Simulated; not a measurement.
## Cu₃Sn₂: single-point calculation

System: Cu₃Sn₂ (Fmmm, 5 atoms in the cell).
Method: DFT PBE, scalar-relativistic, plane waves, PAW, no spin polarisation.

The structure was made by a generator, so it may or may not be a known phase. Figures and captions count atoms from 1; the log counts them from 0 in places.

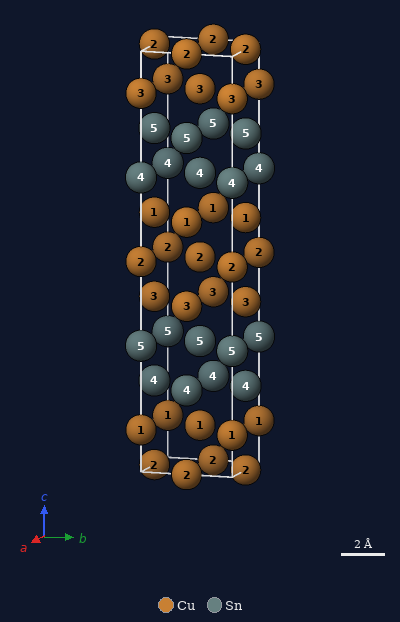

*The structure as given in the input (spheres-only view of the cell 4 times as large as that of the calculation, set on its symmetry axes, seen slightly off an axis; atoms are numbered from 1 in the order of the input). An atom can appear more than once, as a periodic image.*

Key numbers:

- outcome: converged
- space group (tolerance 0.01 Å): Fmmm (69)
- electrons treated: 85
- free energy: −31921.0341 eV
- Fermi energy: 12.360 eV
- gap on the k-point mesh: none (metallic)
- pressure: 1.15 GPa
- largest force (length of the vector): 3.529 eV/Å
- hardware: 1 thread of Intel Xeon @ 2.50GHz (Skylake/Cascade Lake), 189 GiB of memory available, shared host
- wall time: 26 s
- peak memory: 0.49 GiB

Input file:
```yaml
crystal:
  lattice:
    - [0.0, 2.28341174, 10.17012445]
    - [2.03402489, 0.0, 10.17012445]
    - [2.03402489, 2.28341174, 0.0]
  atoms:
    - { symbol: Cu, position: [0.1, 0.1, 0.9] }
    - { symbol: Cu, position: [0.5, 0.5, 0.5] }
    - { symbol: Cu, position: [0.9, 0.9, 0.1] }
    - { symbol: Sn, position: [0.7, 0.7, 0.3] }
    - { symbol: Sn, position: [0.3, 0.3, 0.7] }
basis:
  ecutwfc: 420
kpoints:
  mp_grid: { grid: [6, 6, 6] }
hamiltonian:
  xc: pbe
scf:
  occupations: { method: gaussian, width: 0.1 }
  lower_state_search: "off"
output:
  forces: true
  stress: true
  eigenvalues: true
```

Run as:
```bash
dft run input.yaml --threads 1 --pin off --max-ram 2560MiB --backend cpu --events-out ev --progress --plain --runs-dir out
```

The program's output:
```
basis.fft_grid_basis auto: the FFT boxes are laid along the combinations [[1, -1, 0], [0, 1, 0], [0, 0, 1]] of the cell's own vectors, 3.058, 10.372 and 3.058 Å long. The dense box has 24×72×24 points. Along the cell's own vectors, as sized, it would have 72×72×24, 3.00 times as many. basis.fft_grid_basis: typed keeps the cell's own vectors: state it where this run's energies or levels are differenced outside the engine with another run's, or held beside a run that keeps those vectors.
Engine: dft, x86_64-unknown-linux-gnu
Pseudopotentials: kind: paw
Pseudopotential: Cu, paw, valence charge 19, recommended cutoff 420 eV (normal), Cu.paw
Pseudopotential: Sn, paw, valence charge 14, recommended cutoff 420 eV (normal), Sn.paw
Functional definition: PBE
  parameter kappa = 0.804
  parameter beta = 0.06672455060314922
  exchange = pbe_x(kappa = kappa, mu = beta*pi^2/3)
  correlation = pbe_c(beta = beta)
Crystal: 5 atoms, lattice volume = 94.471 Å³
Basis set: ecut = 420 eV, 1825 PW (Γ), FFT grids on a1−a2, a2, a3, exchange–correlation on 48×144×48 points (8 copies of the dense FFT grid, shifted against one another)
Bands: 51, of which v1, the nominal top of the filled ones, is band 43 counted from 1 (42 counted from 0)
Symmetry: 8 space group operations
Space group: Fmmm (ITA 69), of the structure as read, at distance tolerance 4.6e-5 Å
k-points: 46 of 216
Non-local potential: Cu, projectors of the file, l = 0: 3, l = 1: 2, l = 2: 3, l = 3: 1
Non-local potential: Sn, projectors of the file, l = 0: 2, l = 1: 2, l = 2: 2, l = 3: 2
PAW form: soft (Blöchl's): semilocal exchange-correlation on the pseudo side does not see the compensation charge
PAW one-centre angular grid: Cu, 590 points (default); XC on 64 Gauss nodes
PAW one-centre angular grid: Sn, 590 points (default); XC on 64 Gauss nodes
Initial density: superposition of atomic densities (neutral atoms: chi_scale 0, normalization atom), corrected by the library's trained network
Initial wavefunctions: pseudopotential atomic-orbital guess
Functional: x = pbe(κ = 0.804, μ = 0.2195149727645171), c = pbe(β = 0.06672455060314922)
SCF iter   1: F=—  HF=-31921.039347 eV  |F-HF|=—  |Δ(HF+E_count)|=         —  Δρ=2.71e-3  dr2=7.35e-2  ethr=1.77e-3  ⟨swp⟩=7.7  Hψ=9438  notcnv=0  defer=14
preconditioner: auto → Kerker (q_TF=auto, 2.681 Å⁻¹)  [metal: Δε(μ)=0.086 eV  Ē_g=13.288 eV  σ=0.100 eV  W_gap=0.42  n_scr=32 (ndim 8)  ℏωp=29.8 eV  f_vac=0.000  D(μ)=1.79/eV (n_scr^D=4)]
SCF iter   2: F=—  HF=-31921.037226 eV  |F-HF|=—  |Δ(HF+E_count)|=   2.12e-3  Δρ=1.86e-3  dr2=3.58e-2  ethr=8.65e-5  ⟨swp⟩=1.0  Hψ=2715  notcnv=0  defer=18
SCF iter   3: F=—  HF=-31921.034324 eV  |F-HF|=—  |Δ(HF+E_count)|=   2.90e-3  Δρ=1.03e-3  dr2=2.63e-3  ethr=4.21e-5  ⟨swp⟩=1.2  Hψ=2240  notcnv=0  defer=18
SCF iter   4: F=—  HF=-31921.034094 eV  |F-HF|=—  |Δ(HF+E_count)|=   2.30e-4  Δρ=2.57e-4  dr2=2.54e-4  ethr=3.09e-6  ⟨swp⟩=1.6  Hψ=2337  notcnv=0  defer=18
SCF iter   5: F=—  HF=-31921.034074 eV  |F-HF|=—  |Δ(HF+E_count)|=   2.01e-5  Δρ=1.06e-4  dr2=2.39e-5  ethr=2.98e-7  ⟨swp⟩=1.4  Hψ=2280  notcnv=0  defer=18
SCF iter   6: F=—  HF=-31921.034085 eV  |F-HF|=—  |Δ(HF+E_count)|=   1.08e-5  Δρ=4.24e-5  dr2=5.72e-6  ethr=2.81e-8  ⟨swp⟩=2.5  Hψ=3605  notcnv=0  defer=19
SCF iter   7: F=—  HF=-31921.034084 eV  |F-HF|=—  |Δ(HF+E_count)|=   9.14e-7  Δρ=2.63e-5  dr2=8.89e-7  ethr=6.73e-9  ⟨swp⟩=2.7  Hψ=3490  notcnv=0  defer=19
SCF iter   8: F=—  HF=-31921.034084 eV  |F-HF|=—  |Δ(HF+E_count)|=   1.53e-7  Δρ=2.73e-5  dr2=5.75e-7  ethr=1.05e-9  ⟨swp⟩=2.0  Hψ=4092  notcnv=0  defer=19
SCF iter   9: F=-31921.034084 eV  HF=-31921.034084 eV  |F-HF|=5.80e-9  |Δ(HF+E_count)|=   8.46e-8  Δρ=3.10e-6  dr2=1.26e-8  ethr=1.18e-10  ⟨swp⟩=8.2  Hψ=10078  notcnv=0
SCF 1 converged in 9 iterations: F = -31921.034084 eV  dr2 = 1.26e-8
  greatest PAW one-centre occupation: 1.000 electrons in one spin orbital (limit 2), on the Cu atom at site 1 (counted from 0), in its partial waves of l = 0
SCF converged after 9 iterations
Free energy (F): -31921.034084 eV
Harris-Foulkes:  -31921.034084 eV  (|F-HF|=5.80e-9)
Internal energy: -31921.023506 eV  (E = F + TS)
E sigma→0 (E₀):  -31921.028795 eV
Entropy (-TS):   -0.010578 eV (-2.116 meV/atom)
Fermi energy:    12.359531 eV
--- Per-component energies (eV) ---
  E_band       = -1428.963707
  E_kinetic    = 1272.632446
  E_local      = -16507.242448  (includes V_loc(G=0)·N_el)
  E_nonlocal   = 1125.815080
  E_hartree    = 7657.024671
  E_xc         = -1029.293020
  E_vxc        = -532.530852  (∫ρ·V_xc dr)
  E_paw        = -13280.525566  (= ΣΔE_a)
  E_vpaw       = -2101.681493  (= ΣTr[D̂ρ^β])
  E_aug_tail   = 0.000898  (compensation charges beyond the density's cutoff)
  E_ewald      = -11159.435568
  E_smearing   = -0.010578  (= −TS)
  E_closure    = -0.000000  (closes the sum)
  Σ components = -31921.034084   (vs F -31921.034084, Δ=0.00e0)
--- Forces (eV/Å), atoms counted from 1 ---
  atom   1  Cu     0.00000000     0.00000000    -0.65500862
  atom   2  Cu     0.00000000     0.00000000    -0.00000000
  atom   3  Cu     0.00000000     0.00000000     0.65500862
  atom   4  Sn     0.00000000     0.00000000    -3.52930213
  atom   5  Sn     0.00000000     0.00000000     3.52930213
  max |Σ_I F_I| component: 4.44e-16 eV/Å
--- Stress (GPa, compression-positive) ---
        2.538169       0.000000       0.000000
        0.000000       0.326521       0.000000
        0.000000       0.000000       0.584912
  P = ⅓ Tr σ = 1.1499 GPa (11.499 kbar)
--- Band table (eV; the first three rows and the last of 46) ---
  k-point 0: bands = ["-99.8462", "-99.8462", "-99.3511", "-57.2571", "-57.2570", "-57.2223", "-57.2223", "-57.2106", "-57.2106", "-56.7532", "-56.7346", "-56.7237", "-9.8383", "-9.6668", "-9.6655", "-9.6078", "-9.5023", "-9.4821", "-9.3681", "-9.3108", "-9.3050", "-9.2087", "-0.5473", "3.2056", "5.8923", "8.5395", "8.9333", "9.4815", "9.5884", "9.7653", "9.9113", "10.0648", "10.1290", "10.1698", "10.2292", "10.3031", "10.3454", "10.6238", "10.6612", "10.7725", "10.8117", "10.8855", "15.6346", "16.2554", "16.5401", "17.8662", "19.2485", "19.4719", "19.7126", "19.8854", "22.5373"]
  k-point 1: bands = ["-99.8461", "-99.8461", "-99.3510", "-57.2569", "-57.2569", "-57.2229", "-57.2229", "-57.2113", "-57.2113", "-56.7531", "-56.7352", "-56.7244", "-9.7832", "-9.6440", "-9.6309", "-9.5796", "-9.5060", "-9.4914", "-9.3917", "-9.3268", "-9.3178", "-9.2314", "-0.0479", "3.6546", "6.4113", "8.6599", "9.2135", "9.5447", "9.6336", "9.7189", "9.8602", "10.0833", "10.0928", "10.2190", "10.2523", "10.2677", "10.3366", "10.3754", "10.7608", "10.8116", "10.8441", "11.3691", "12.3218", "15.7182", "16.3602", "16.9420", "18.5719", "19.0549", "19.5610", "19.8757", "20.0891"]
  k-point 2: bands = ["-99.8460", "-99.8460", "-99.3509", "-57.2568", "-57.2567", "-57.2245", "-57.2245", "-57.2124", "-57.2124", "-56.7529", "-56.7368", "-56.7255", "-9.7083", "-9.6341", "-9.6311", "-9.5289", "-9.5232", "-9.4661", "-9.4145", "-9.3201", "-9.3095", "-9.2553", "1.4565", "4.9270", "7.5652", "7.8966", "8.8700", "9.3727", "9.5521", "9.7869", "9.9286", "10.0287", "10.0480", "10.0835", "10.1718", "10.1771", "10.3072", "10.3651", "10.7232", "10.7867", "10.8312", "11.2465", "12.0211", "12.9233", "14.7426", "15.8876", "17.3385", "17.8525", "19.3494", "20.2237", "20.7081"]
  k-point 45: bands = ["-99.8462", "-99.8462", "-99.3511", "-57.2571", "-57.2570", "-57.2223", "-57.2223", "-57.2106", "-57.2106", "-56.7532", "-56.7346", "-56.7237", "-9.8383", "-9.6668", "-9.6656", "-9.6078", "-9.5023", "-9.4821", "-9.3681", "-9.3108", "-9.3050", "-9.2088", "-0.5458", "3.1541", "6.6300", "7.0262", "9.2777", "9.4815", "9.5884", "9.8268", "9.9262", "10.0442", "10.1361", "10.1617", "10.2292", "10.2966", "10.3461", "10.5809", "10.7739", "10.8192", "10.8855", "12.0601", "14.0995", "15.6150", "16.2452", "19.4227", "19.4722", "19.7311", "19.8337", "21.6922", "21.8025"]
```

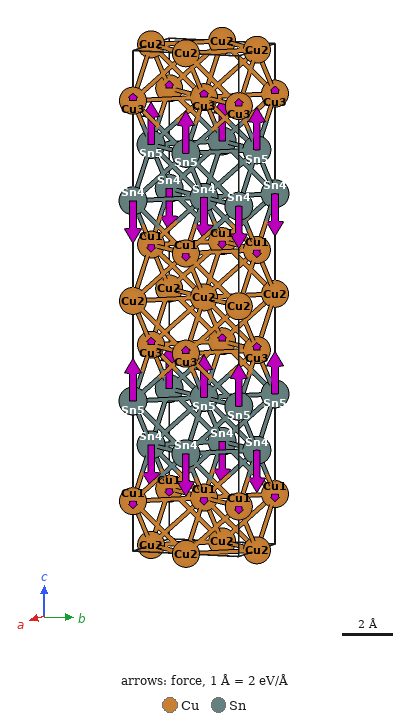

*Forces on the atoms as pink arrows (ball-and-stick view of the cell 4 times as large as that of the calculation, set on its symmetry axes, seen slightly off an axis; atoms are numbered from 1 in the order of the input).*

The largest act on Sn4, Sn5 (3.53 eV/Å). The geometry is not a stationary point of this energy.

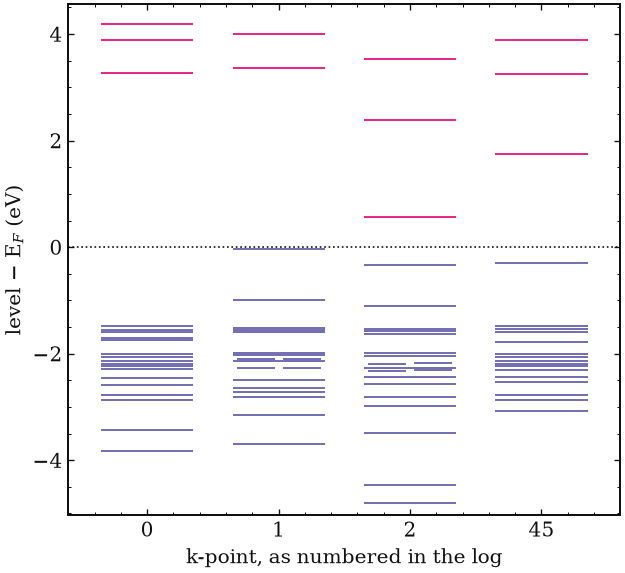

*Kohn–Sham levels near the Fermi level (dotted) at the few k-points that the log prints; levels within 0.02 eV of each other stand side by side.*

The system is metallic on the full mesh.
